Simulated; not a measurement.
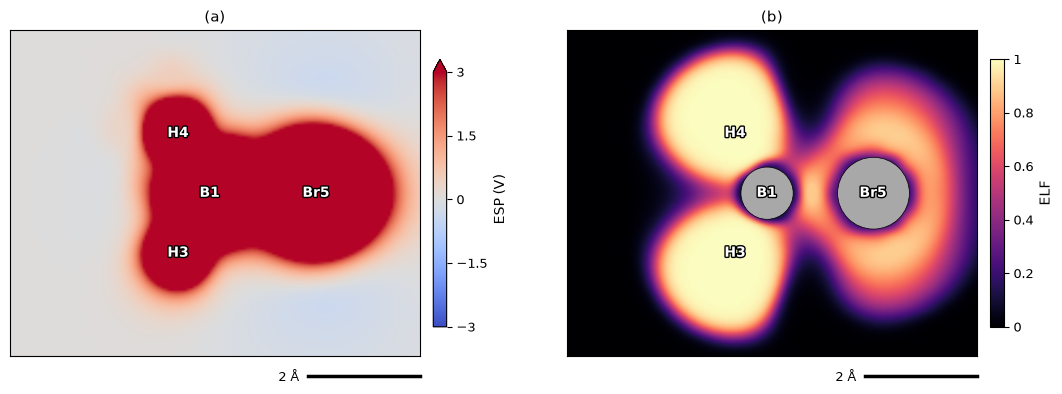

BBrH$_{2}$···H$_{2}$. (a) electrostatic potential; (b) ELF on the plane of atoms H3, B1 and Br5. Grey discs cover the atomic cores in the ELF map.

Method: RKS PBE/def2-SVP.

The calculation's input:

```
crystal:
  periodic: [false, false, false]
  atoms:
    - { symbol: B, position_ang: [-0.002793, 0.248875, 0.003686] }
    - { symbol: H, position_ang: [0.001704, 0.442265, 1.192837] }
    - { symbol: H, position_ang: [1.052196, 0.230378, -0.59308] }
    - { symbol: H, position_ang: [-1.064717, 0.140623, -0.570761] }
    - { symbol: Br, position_ang: [0.100376, -2.783465, 1.125351] }
    - { symbol: H, position_ang: [0.049234, -1.363976, 1.631167] }
basis:
  gaussian: { orbitals: def2-SVP }
hamiltonian:
  xc: pbe
relax:
  f_tol: 0.03
  max_steps: 50
output:
  orbitals: {}
```

Command:

```sh
dft run input.yaml --threads 1 --pin off --max-ram 2048MiB --backend cpu --events-out ev --progress --plain --runs-dir out
```

The fields are those of the run's last geometry, not of the input's.

Q: Interpret the plot.

A: The plane passes through B, H and Br nuclei.
B–Br (1.90 Å): the ELF peaks at about 0.90 between the atoms; a polar covalent bond.
B–H (1.21 Å): the ELF climbs to about 1 towards the hydrogen, as it does in any bond to H; a covalent bond by its length.
The ELF also peaks beside Br5, away from the bonds: lone-pair regions.
Outside the dense part of the complex the potential is most negative (−0.4 V) near Br5.

Timing: the PBE/def2-SVP relaxation behind this (6 atoms in its input) took 35 s (wall time) on one thread of Arm Neoverse V2, with a peak memory of 0.11 GiB. The host was shared, and the program was a development build.
